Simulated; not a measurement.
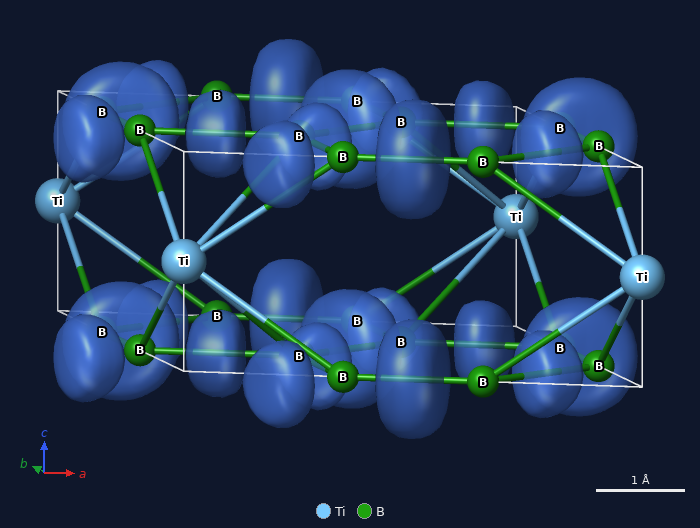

TiB6. Isosurface of the electron localisation function at 0.8 (blue), seen at an oblique angle. Core shells and regions of very low density are left out. Sticks mark near contacts.

Space group P6/mmm; a structure generated by program, which may or may not match a known phase; computed without spin polarisation.

The calculation used DFT PBE+D3(BJ), scalar-relativistic, plane waves, PAW.

```cif
data_structure
_symmetry_space_group_name_H-M 'P 1'
_symmetry_Int_Tables_number 1
_cell_length_a 5.3919
_cell_length_b 5.3919
_cell_length_c 2.5242
_cell_angle_alpha 90.000
_cell_angle_beta 90.000
_cell_angle_gamma 120.000
_cell_volume 63.55
loop_
_atom_site_label
_atom_site_type_symbol
_atom_site_fract_x
_atom_site_fract_y
_atom_site_fract_z
_atom_site_occupancy
Ti1 Ti 0.00000 0.00000 0.50000 1
B1 B 0.34727 0.34727 0.00000 1
B2 B 0.00000 0.65273 0.00000 1
B3 B 0.65273 0.00000 0.00000 1
B4 B 0.00000 0.34727 0.00000 1
B5 B 0.65273 0.65273 0.00000 1
B6 B 0.34727 0.00000 0.00000 1
```

Q: What do the ELF domains correspond to?

A: At this value the surface marks out nine regions between bonded B–B atoms, counted in one cell of 7 atoms. Any copies at cell faces, edges or corners count once.

Values along some short contacts:
B–B (1.65 Å): the ELF peaks at about 1 between the atoms. Ti–B (2.26 Å): the ELF peaks at about 0.65 in the valence shell of B, 0.7 Å from its nucleus, and is about 0.20 at the midpoint.

The PBE+D3(BJ) cell relaxation behind this (7 atoms in its input) took 41 s on one thread of Intel Xeon Platinum 8259CL (Skylake/Cascade Lake), with a peak memory of 0.56 GiB. The command was `dft run input.yaml --threads 1 --pin off --max-ram 2048MiB --backend cpu --events-out ev --progress --plain --runs-dir out`. The host was shared with other jobs. The program was a development build.
